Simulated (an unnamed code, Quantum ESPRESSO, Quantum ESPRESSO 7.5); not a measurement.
**Screening and band shifts of honeycomb AsN, 3 layers, AB stacking**

Wanted: polarisability and gap of honeycomb AsN, 3 layers, AB stacking against a perpendicular field.

Calculated with Quantum ESPRESSO 7.5; plane-wave DFT, LDA, GBRV ultrasoft pseudopotentials (geometry and cross-check by the unnamed code with PAW datasets; geometry under PBE-D3(BJ)).

### 1. Set-up

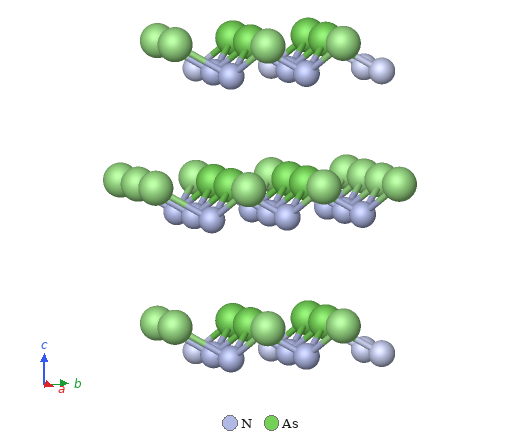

The cell as given, from the side, with the c axis up (nitrogen light blue, arsenic green). 2×2×1 cells are drawn. Some periodic images of atoms are drawn too.

The cell holds 6 atoms: 3 N and 3 As. Cell: a = 2.980 Å, b = 2.980 Å, c = 26.510 Å, α = 90.0°, β = 90.0°, γ = 120.0°. It derives from AsN. Vacuum lies along c.

Structure file:

```
CELL_PARAMETERS angstrom
2.98000 0.00000 0.00000
-1.49000 2.58076 0.00000
0.00000 0.00000 26.51000
ATOMIC_POSITIONS crystal
N 0.66667 0.33333 0.32063
As 0.33333 0.66667 0.35722
N 0.00000 0.00000 0.48171
As 0.66667 0.33333 0.51829
N 0.66667 0.33333 0.64278
As 0.33333 0.66667 0.67937
```

This sheet is a model structure: its symmetry is held, and its stability is not tested here.

### 2. Relaxation with the unnamed code

A relaxation in the unnamed code fixes the structure of this slab for the runs on it.

Input file input.yaml:

```yaml
crystal:
  lattice:
    - [2.98, 0.0, 0.0]
    - [-1.49, 2.5807557033, 0.0]
    - [0.0, 0.0, 26.51]
  atoms:
    - { symbol: "N", position: [0.6666666667, 0.3333333333, 0.3206337231] }
    - { symbol: As, position: [0.3333333333, 0.6666666667, 0.3572236892] }
    - { symbol: "N", position: [0.0, 0.0, 0.481705017] }
    - { symbol: As, position: [0.6666666667, 0.3333333333, 0.518294983] }
    - { symbol: "N", position: [0.6666666667, 0.3333333333, 0.6427763108] }
    - { symbol: As, position: [0.3333333333, 0.6666666667, 0.6793662769] }
kpoints:
  mp_grid: { grid: [12, 12, 1] }
hamiltonian:
  xc: pbe
  dispersion: d3bj
scf:
  occupations: { method: fermi_dirac, width: 0.05 }
  convergence: { dr2_threshold: 1.0e-08 }
efield:
  axis: 3
  dipole_correction: true
  ramp_position: 0.97
  ramp_width: 0.04
relax:
  f_tol: 0.01
  cell: { fix: [c, alpha, beta] }
output:
  write_potential: true
  write_density: true
  volumetric_format: npy
```

On the command line:

```
$ dft run input.yaml --threads 4 --pin off --max-ram 8192MiB --backend cpu --events-out ev --progress --plain --runs-dir out
```

Numbers of over 12 decimals in the logs are rounded to 6 here.

The log of the run:

```text
Warning: relax.cell: scf.convergence.dr2_threshold = 1e-8 eV is looser than the 6e-10 eV advised for a relaxation that steers and ends on the stress (1e-10 eV for each atom of the cell: 6). What an SCF threshold leaves in a stress goes as its square root, and in the free energy as the threshold itself, and one threshold admits the most on a small cell: [figures from the program's tests cut] Set scf.convergence.dr2_threshold to 6e-10 eV or tighter. The threshold is an SCF's pass mark: one that does not reach it within its budget of iterations ends unconverged, or closes short of it on a stop that the run arms, and scf.convergence.dr2_threshold's page says what that costs each kind of run
Engine: dft, aarch64-unknown-linux-gnu
Pseudopotentials: kind: paw
Pseudopotential: N, paw, valence charge 5, recommended cutoff 420 eV (normal), N.paw
Pseudopotential: As, paw, valence charge 15, recommended cutoff 420 eV (normal), As.paw
Functional definition: PBE
  parameter kappa = 0.804
  parameter beta = 0.066725
  exchange = pbe_x(kappa = kappa, mu = beta*pi^2/3)
  correlation = pbe_c(beta = beta)
Crystal: 6 atoms, lattice volume = 203.879 Å³
Basis set: ecut = 420 eV, 3881 PW (Γ), exchange–correlation on 40×40×360 points (8 copies of the dense FFT grid, shifted against one another)
Bands: 36, of which v1, the nominal top of the filled ones, is band 30 counted from 1 (29 counted from 0)
Symmetry: 6 space group operations
Space group: P3m1 (ITA 156), of the structure as read, at distance tolerance 5.9e-5 Å
k-points: 19 of 144 (time reversal used)
Non-local potential: N, projectors of the file, l = 0: 2, l = 1: 2, l = 2: 1
Non-local potential: As, projectors of the file, l = 0: 2, l = 1: 2, l = 2: 3, l = 3: 1
PAW form: soft (Blöchl's): semilocal exchange-correlation on the pseudo side does not see the compensation charge
PAW one-centre angular grid: N, 110 points (default); XC on 64 Gauss nodes
PAW one-centre angular grid: As, 590 points (default); XC on 64 Gauss nodes
Initial density: superposition of atomic densities (neutral atoms: chi_scale 0, normalization atom), corrected by the library's trained network
Initial wavefunctions: pseudopotential atomic-orbital guess
Functional: x = pbe(κ = 0.804, μ = 0.219515), c = pbe(β = 0.066725)
SCF iter   1: F=—  HF=-15717.832345 eV  |F-HF|=—  |Δ(HF+E_count)|=         —  Δρ=3.83e-3  dr2=3.30e-1  ethr=1.77e-3  p=0.019 e·Å  D=1.65e-2 V/Å  ΔV_dip=-0.44 eV  dr2_dipole=2.38e-1  V_vac-E_F(+/−)=5.24/5.68 eV  ⟨swp⟩=7.2  Hψ=2892  notcnv=0
efield: sawtooth ramp at fractional position 0.9700 (set: `efield.ramp_position`, or a place that a band, a saddle search or an elastic batch's reference lends), width 0.0400; the density the first Hamiltonian is built on has a dipole p = 0.019 e·Å; the dipole correction subtracts the counter field D = 1.65e-2 V/Å, which shifts the + side's vacuum level by -0.44 eV against the − side's; the planar-averaged density in the ramp window peaks in size at 1.5e-5 e/Å³
preconditioner: auto → Resta (q_TF=auto, 2.225 Å⁻¹)  ε∞=2.7  [insulator: Δε(μ)=1.186 eV  Ē_g=10.790 eV  σ=0.050 eV  W_gap=1.00  n_scr=18 (ndim 8)  ℏωp=14.2 eV  f_vac=0.528  D(μ)=0.00/eV (n_scr^D=0)  ε∞_Penn≈2.7  vacuum switching on, ρ_ref=8.4e-3 e/Å³]
SCF iter   2: F=—  HF=-15717.897597 eV  |F-HF|=—  |Δ(HF+E_count)|=   6.53e-2  Δρ=1.90e-2  dr2=1.24e1  ethr=5.49e-4  p=0.170 e·Å  D=1.51e-1 V/Å  ΔV_dip=-4.00 eV  dr2_dipole=7.36e0  V_vac-E_F(+/−)=3.29/7.28 eV  ⟨swp⟩=3.3  Hψ=1168  notcnv=0  defer=24  recentre
preconditioner: auto → LDOS  [metal: Δε(μ)=0.043 eV  Ē_g=10.464 eV  σ=0.050 eV  W_gap=0.21  n_scr=18 (ndim 8)  ℏωp=14.2 eV  f_vac=0.528  D(μ)=3.56/eV (n_scr^D=14)  β→1.0]
SCF iter   3: F=—  HF=-15717.821673 eV  |F-HF|=—  |Δ(HF+E_count)|=   7.59e-2  Δρ=3.07e-3  dr2=2.95e-1  ethr=5.49e-4  p=0.032 e·Å  D=2.84e-2 V/Å  ΔV_dip=-0.75 eV  dr2_dipole=2.09e-1  V_vac-E_F(+/−)=5.07/5.83 eV  ⟨swp⟩=2.9  Hψ=1098  notcnv=0  defer=8
SCF iter   4: F=—  HF=-15717.792593 eV  |F-HF|=—  |Δ(HF+E_count)|=   2.91e-2  Δρ=2.86e-3  dr2=2.35e-1  ethr=4.91e-4  p=0.060 e·Å  D=5.34e-2 V/Å  ΔV_dip=-1.42 eV  dr2_dipole=1.72e-1  V_vac-E_F(+/−)=4.69/6.11 eV  ⟨swp⟩=1.3  Hψ=845  notcnv=0  defer=15
SCF iter   5: F=—  HF=-15717.760109 eV  |F-HF|=—  |Δ(HF+E_count)|=   3.25e-2  Δρ=2.12e-3  dr2=1.71e-1  ethr=3.91e-4  p=0.101 e·Å  D=9.00e-2 V/Å  ΔV_dip=-2.39 eV  dr2_dipole=1.09e-1  V_vac-E_F(+/−)=4.24/6.63 eV  ⟨swp⟩=2.3  Hψ=813  notcnv=0  defer=16
SCF iter   6: F=—  HF=-15717.729391 eV  |F-HF|=—  |Δ(HF+E_count)|=   3.07e-2  Δρ=1.27e-3  dr2=5.86e-2  ethr=2.86e-4  p=0.143 e·Å  D=1.27e-1 V/Å  ΔV_dip=-3.37 eV  dr2_dipole=3.48e-2  V_vac-E_F(+/−)=3.81/7.18 eV  ⟨swp⟩=2.6  Hψ=925  notcnv=0  defer=20
SCF iter   7: F=—  HF=-15717.748359 eV  |F-HF|=—  |Δ(HF+E_count)|=   1.90e-2  Δρ=4.96e-3  dr2=8.63e-1  ethr=9.76e-5  p=0.171 e·Å  D=1.51e-1 V/Å  ΔV_dip=-4.01 eV  dr2_dipole=5.16e-1  V_vac-E_F(+/−)=3.44/7.45 eV  ⟨swp⟩=2.7  Hψ=910  notcnv=0  defer=21  recentre
SCF iter   8: F=—  HF=-15717.729521 eV  |F-HF|=—  |Δ(HF+E_count)|=   1.88e-2  Δρ=1.20e-3  dr2=5.79e-2  ethr=9.76e-5  p=0.142 e·Å  D=1.26e-1 V/Å  ΔV_dip=-3.34 eV  dr2_dipole=3.51e-2  V_vac-E_F(+/−)=3.83/7.17 eV  ⟨swp⟩=2.5  Hψ=1004  notcnv=0  defer=15
SCF iter   9: F=—  HF=-15717.726068 eV  |F-HF|=—  |Δ(HF+E_count)|=   3.45e-3  Δρ=2.24e-4  dr2=1.75e-3  ethr=9.65e-5  p=0.150 e·Å  D=1.33e-1 V/Å  ΔV_dip=-3.53 eV  dr2_dipole=1.08e-3  V_vac-E_F(+/−)=3.74/7.28 eV  ⟨swp⟩=1.1  Hψ=687  notcnv=0  defer=15
SCF iter  10: F=—  HF=-15717.726003 eV  |F-HF|=—  |Δ(HF+E_count)|=   6.50e-5  Δρ=8.47e-5  dr2=1.09e-4  ethr=2.92e-6  p=0.152 e·Å  D=1.35e-1 V/Å  ΔV_dip=-3.57 eV  dr2_dipole=5.79e-5  V_vac-E_F(+/−)=3.72/7.30 eV  ⟨swp⟩=1.2  Hψ=679  notcnv=0  defer=15
SCF iter  11: F=—  HF=-15717.726022 eV  |F-HF|=—  |Δ(HF+E_count)|=   1.94e-5  Δρ=1.30e-4  dr2=5.90e-4  ethr=1.81e-7  p=0.151 e·Å  D=1.34e-1 V/Å  ΔV_dip=-3.55 eV  dr2_dipole=3.54e-4  V_vac-E_F(+/−)=3.73/7.28 eV  ⟨swp⟩=1.9  Hψ=753  notcnv=0  defer=15
SCF iter  12: F=—  HF=-15717.726004 eV  |F-HF|=—  |Δ(HF+E_count)|=   1.86e-5  Δρ=3.49e-5  dr2=4.33e-5  ethr=1.81e-7  p=0.151 e·Å  D=1.34e-1 V/Å  ΔV_dip=-3.56 eV  dr2_dipole=2.61e-5  V_vac-E_F(+/−)=3.73/7.29 eV  ⟨swp⟩=1.2  Hψ=672  notcnv=0  defer=15
SCF iter  13: F=—  HF=-15717.726048 eV  |F-HF|=—  |Δ(HF+E_count)|=   4.41e-5  Δρ=1.63e-5  dr2=8.90e-6  ethr=7.21e-8  p=0.152 e·Å  D=1.34e-1 V/Å  ΔV_dip=-3.56 eV  dr2_dipole=5.14e-6  V_vac-E_F(+/−)=3.73/7.29 eV  ⟨swp⟩=1.1  Hψ=670  notcnv=0  defer=15
[...]
relax step   4: F+E_penalty+E_count = -15717.76374931 eV  Δ(F+E_penalty+E_count) = -2.196e-3 eV  max|allowed force component| = 9.925e-3 eV/Å  Δτ_max = 0.0249 Å  P = +0.011 GPa  Ω = 200.437 Å³  energy of the carried Pulay correction = +3.035e-3 eV  fix = [c, alpha, beta]  reactions: c -0.020 GPa  (8 SCF iters, accepted)
[...]
relax step   5: F+E_penalty+E_count = -15717.76373218 eV  Δ(F+E_penalty+E_count) = +1.712e-5 eV  max|allowed force component| = 7.038e-3 eV/Å  Δτ_max = 0.0108 Å  P = +0.002 GPa  Ω = 200.514 Å³  energy of the carried Pulay correction = +2.966e-3 eV  fix = [c, alpha, beta]  reactions: c -0.011 GPa  (8 SCF iters, accepted)
Initial wavefunctions: pseudopotential atomic-orbital guess (no wavefunctions were taken with the density)
iter 1 solved again at ethr=6.59e-7 eV; its pass at ethr=3.10e-3 eV (dr2=3.95e-4 eV) is discarded
SCF iter   1: F=—  HF=-15717.761145 eV  |F-HF|=—  |Δ(HF+E_count)|=         —  Δρ=4.82e-5  dr2=9.11e-7  ethr=6.59e-7  p=0.143 e·Å  D=1.29e-1 V/Å  ΔV_dip=-3.43 eV  dr2_dipole=9.33e-8  V_vac-E_F(+/−)=3.75/7.18 eV  ⟨swp⟩=4.0  Hψ=4804  notcnv=0
efield: sawtooth ramp at fractional position 0.9700 (set: `efield.ramp_position`, or a place that a band, a saddle search or an elastic batch's reference lends), width 0.0400; the density the first Hamiltonian is built on has a dipole p = 0.143 e·Å; the dipole correction subtracts the counter field D = 1.29e-1 V/Å, which shifts the + side's vacuum level by -3.43 eV against the − side's; the planar-averaged density in the ramp window peaks in size at 5.2e-7 e/Å³
eigensolver tolerance schedule: the retry pair's looser diagonalisation over-reported the residual by 432.74 of it (diagonalisation noise at 0.10 of the residual, at the tolerance the schedule requests for it); recorded, not acted on — ethr = c·dr2/N_el stays at c = 1.0e-1
preconditioner: auto → LDOS  [metal: Δε(μ)=0.112 eV  Ē_g=10.839 eV  σ=0.050 eV  W_gap=0.43  n_scr=18 (ndim 8)  ℏωp=14.4 eV  f_vac=0.531  D(μ)=1.18/eV (n_scr^D=8)  β→1.0]
SCF iter   2: F=—  HF=-15717.761153 eV  |F-HF|=—  |Δ(HF+E_count)|=   8.65e-6  Δρ=2.26e-5  dr2=1.33e-6  ethr=1.52e-9  p=0.143 e·Å  D=1.29e-1 V/Å  ΔV_dip=-3.43 eV  dr2_dipole=2.00e-7  V_vac-E_F(+/−)=3.75/7.18 eV  ⟨swp⟩=3.0  Hψ=1533  notcnv=0
SCF iter   3: F=—  HF=-15717.761154 eV  |F-HF|=—  |Δ(HF+E_count)|=   1.67e-7  Δρ=1.22e-5  dr2=5.56e-7  ethr=1.52e-9  p=0.143 e·Å  D=1.29e-1 V/Å  ΔV_dip=-3.43 eV  dr2_dipole=6.80e-8  V_vac-E_F(+/−)=3.75/7.18 eV  ⟨swp⟩=3.0  Hψ=1526  notcnv=0
SCF iter   4: F=—  HF=-15717.761154 eV  |F-HF|=—  |Δ(HF+E_count)|=   2.96e-8  Δρ=3.44e-6  dr2=3.25e-8  ethr=9.26e-10  p=0.143 e·Å  D=1.29e-1 V/Å  ΔV_dip=-3.43 eV  dr2_dipole=3.26e-9  V_vac-E_F(+/−)=3.75/7.18 eV  ⟨swp⟩=2.0  Hψ=851  notcnv=0
SCF iter   5: F=-15717.761154 eV  HF=-15717.761154 eV  |F-HF|=2.15e-8  |Δ(HF+E_count)|=   8.27e-8  Δρ=6.58e-7  dr2=1.14e-9  ethr=1.67e-11  p=0.143 e·Å  D=1.29e-1 V/Å  ΔV_dip=-3.43 eV  dr2_dipole=1.22e-10  V_vac-E_F(+/−)=3.75/7.18 eV  ⟨swp⟩=8.9  Hψ=5082  notcnv=0
SCF 6 converged in 5 iterations: F = -15717.761154 eV  dr2 = 1.14e-9
relax step   6: F+E_penalty+E_count = -15717.76115368 eV  Δ(F+E_penalty+E_count) = +2.579e-3 eV  max|allowed force component| = 7.107e-3 eV/Å  Δτ_max = 0.0000 Å  P = -0.020 GPa  Ω = 200.514 Å³  fix = [c, alpha, beta]  reactions: c -0.011 GPa  stress off target by 2.45e-2 GPa on what of the cell is left free  SCF on the basis re-selected at this cell (its energy is not comparable with the rows above)  (5 SCF iters)
basis re-selected at this cell: Δ(F+E_penalty+E_count) = +2.579e-3 eV, ΔP = -0.022 GPa vs the last step (what re-selecting the basis moved, of the pressure what is left beyond the Pulay correction that the steps carried, after the strain that the cell walked since its last selection, with what the two solves' SCF thresholds leave and, on support functions, any second-order correction that the steps lacked; it is no m [...]
WARN: The output density's exchange-correlation potential varies sharply where the density is thin. Do not read a vacuum level from v_tot or v_xc, or from such a field of the output density. On a cell that repeats whose density bears no net charge and no dipole along the vacuum's axis use v_es (v_loc + v_h of the components); under efield.dipole_correction with no amplitude use v_es + v_field, which holds any externa [...]
SCF converged after 5 iterations
Free energy (F): -15717.761154 eV
Harris-Foulkes:  -15717.761154 eV  (|F-HF|=2.15e-8)
Internal energy: -15717.750823 eV  (E = F + TS)
E sigma→0 (E₀):  -15717.755989 eV
Entropy (-TS):   -0.010330 eV (-1.722 meV/atom)
Fermi energy:    1.181363 eV
Dipole field:    D = 0.129313 V/Å  (p = 0.143294 e·Å, saw-weighted, corrected)
Work function:   Φ+ = 3.7517 eV   Φ− = 7.1798 eV
Levels:          The Fermi level and band energies are counted from a zero that moves with the ramp; work functions are not
--- Per-component energies (eV) ---
  E_band       = -1267.683940
  E_kinetic    = 691.734063
  E_local      = -62415.157656  (includes V_loc(G=0)·N_el)
  E_nonlocal   = -1869.040138
  E_hartree    = 31077.493951
  E_xc         = -415.639265
  E_vxc        = -463.699388  (∫ρ·V_xc dr)
  E_paw        = -5887.607849  (= ΣΔE_a)
  E_vpaw       = 637.386714  (= ΣTr[D̂ρ^β])
  E_aug_tail   = 0.000284  (compensation charges beyond the density's cutoff)
  E_efield     = 0.009265  (sawtooth field / dipole correction)
  E_vefield    = -3.892232  (∫n·V_field dr)
  E_ewald      = 23101.690888
  E_disp       = -1.234367  (pairwise vdW)
  E_smearing   = -0.010330  (= −TS)
  E_closure    = -0.000000  (closes the sum)
  Σ components = -15717.761154   (vs F -15717.761154, Δ=0.00e0)
--- Forces (eV/Å), atoms counted from 1 ---
  atom   1  N      0.00000000     0.00000000     0.00710228
  atom   2  As     0.00000000     0.00000000    -0.00686244
  atom   3  N      0.00000000     0.00000000    -0.00388088
  atom   4  As     0.00000000     0.00000000     0.00424492
  atom   5  N      0.00000000     0.00000000    -0.00053005
  atom   6  As     0.00000000     0.00000000    -0.00010146
  max |Σ_I F_I| component: 2.76e-5 eV/Å
--- Stress (GPa, compression-positive) ---
       -0.024490       0.000000       0.000000
       -0.000000      -0.024490       0.000000
       -0.000000       0.000000      -0.010548
  P = ⅓ Tr σ = -0.0198 GPa (-0.198 kbar)
--- Band table (eV; the first three rows and the last of 19) ---
  k-point 0: bands = [... 26 lower, -0.6849, -0.6849, -0.6217, 0.8301, 1.8805, 2.8055, 3.9613, 4.6705, ... 2 higher]
  k-point 1: bands = [... 26 lower, -1.4023, -0.8468, -0.4763, 0.9602, 2.3995, 3.3125, 4.4407, 4.8290, ... 2 higher]
  k-point 2: bands = [... 26 lower, -1.2511, -1.2401, -0.3006, 1.0671, 2.9844, 3.7565, 4.4069, 4.8524, ... 2 higher]
  k-point 18: bands = [... 26 lower, -2.1276, -1.6039, -1.3848, -0.4749, 1.8889, 2.5389, 3.6096, 4.4558, ... 2 higher]
--- Relaxed structure (5 steps of the walk, 5 accepted, 1 SCFs on fresh bases) ---
  F+E_penalty+E_count = -15717.76115368 eV   max|allowed force component| = 7.107e-3 eV/Å   (the final SCF, on the basis selected at the relaxed cell)
  cell:  # Å, volume = 200.5144 Å³
    - [2.955307, 0.0, 0]
    - [-1.477653, 2.559371, 0]
    - [0, 0, 26.51]
  atoms:
    - { symbol: N, position: [0.666667, 0.333333, 0.324090] }
    - { symbol: As, position: [0.333333, 0.666667, 0.359905] }
    - { symbol: N, position: [-2.4671622769088904e-17, -1.8503717076816678e-17, 0.477312] }
    - { symbol: As, position: [0.666667, 0.333333, 0.513553] }
    - { symbol: N, position: [0.666667, 0.333333, 0.644519] }
    - { symbol: As, position: [0.333333, 0.666667, 0.680622] }
```

It took 21 s on 4 threads of Arm Neoverse V1, shared host; peak memory 0.53 GiB.

Step by step:

| step | energy less that of the first step (eV) | largest force component (eV/Å) | pressure (GPa) | volume (Å³) |
| --- | --- | --- | --- | --- |
| 1 | 0.0000 | 0.4289 | -1.25 | 203.88 |
| 2 | -0.0274 | 0.3077 | -0.51 | 201.47 |
| 3 | -0.0355 | 0.1964 | 0.40 | 199.39 |
| 4 | -0.0377 | 0.0099 | 0.01 | 200.44 |
| 5 | -0.0377 | 0.0070 | 0.00 | 200.51 |
| 6* | -0.0351 | 0.0071 | -0.02 | 200.51 |

Relaxation steps marked * repeat the geometry before them on a plane-wave basis chosen anew for their cell, so energy and pressure can jump there.

Forces are held to the 6 operations that the run works with; a distortion that breaks them can't arise in this run.

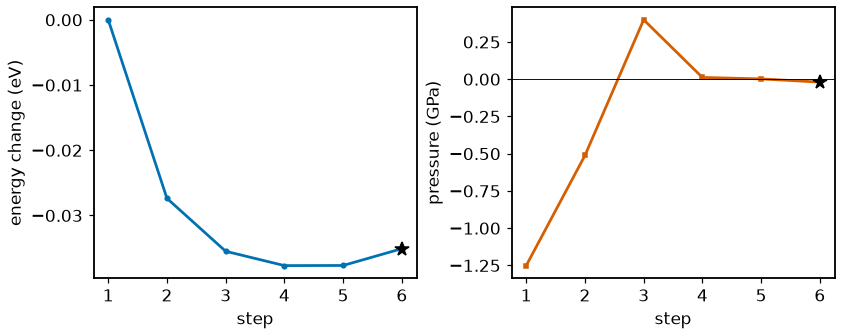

Energy and pressure along the relaxation. Stars mark steps on a basis chosen anew.

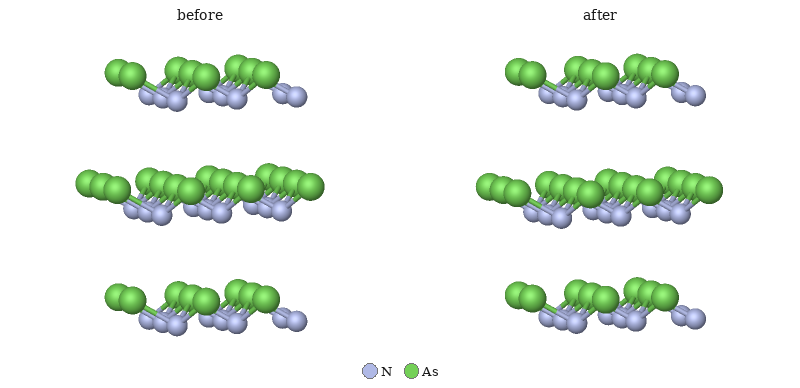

Before and after, at one scale.

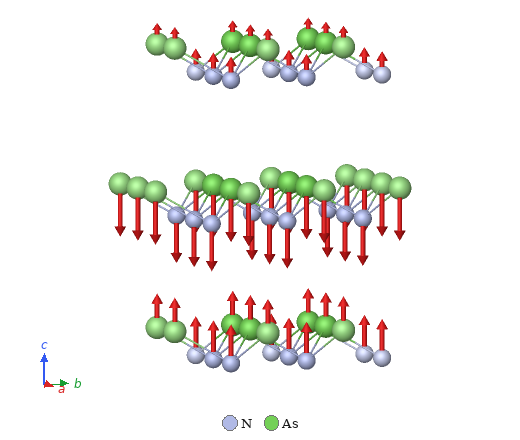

Displacements in the relaxation, exaggerated, measured against the changing cell; the longest in the cell stands for 0.13 Å. 2×2×1 cells are drawn. Some periodic images of atoms are drawn too.

| cell as run | before | after | change |
| --- | --- | --- | --- |
| a (Å) | 2.980 | 2.955 | -0.8 % |
| b (Å) | 2.980 | 2.955 | -0.8 % |

The atoms that moved most (Å, along periodic axes as changes of fractional coordinates times the final cell, across vacuum about the mean position):

| atom | dx | dy | dz | length |
| --- | --- | --- | --- | --- |
| As4 | 0.000 | 0.000 | -0.126 | 0.126 |
| N3 | 0.000 | 0.000 | -0.116 | 0.116 |
| N1 | 0.000 | 0.000 | 0.092 | 0.092 |
| As2 | 0.000 | 0.000 | 0.071 | 0.071 |
| N5 | 0.000 | 0.000 | 0.046 | 0.046 |
| As6 | 0.000 | 0.000 | 0.033 | 0.033 |

Final coordinates:

```xyz
6
Lattice="2.9553 0.0000 0.0000 -1.4777 2.5594 0.0000 0.0000 0.0000 26.5100" Properties=species:S:1:pos:R:3
N     1.4777    0.8531    8.5916
As    0.0000    1.7062    9.5411
N     0.0000    0.0000   12.6535
As    1.4777    0.8531   13.6143
N     1.4777    0.8531   17.0862
As    0.0000    1.7062   18.0433
```

Read from the output:

- free energy: -15717.7612 eV
- energy at zero smearing: -15717.7560 eV
- smearing term TS: 0.01033 eV
- Fermi energy: 1.181 eV
- gap by band count: 0.1117 eV
- symmetry operations: 6
- work function of the upper face: 3.752 eV
- work function of the lower face: 7.180 eV
- dipole along the normal: 0.1433 e·Å

(Part 1 of 6 ends here.)

[Logs are printed without paths, hosts, clocks, repeated set-up lines and the standing remarks that a program may print on its own settings, such as how far it seeks lower states.]

[Hosts, paths, dates, database ids (printed as entryN), source tags and the programs' standing remarks are cut or masked in the printed files.]

[Maps of the electrostatic potential energy from the unnamed code leave out the sawtooth potential of an applied field or a dipole correction, so their vacuum need not be flat; planar profiles and work functions include it.]
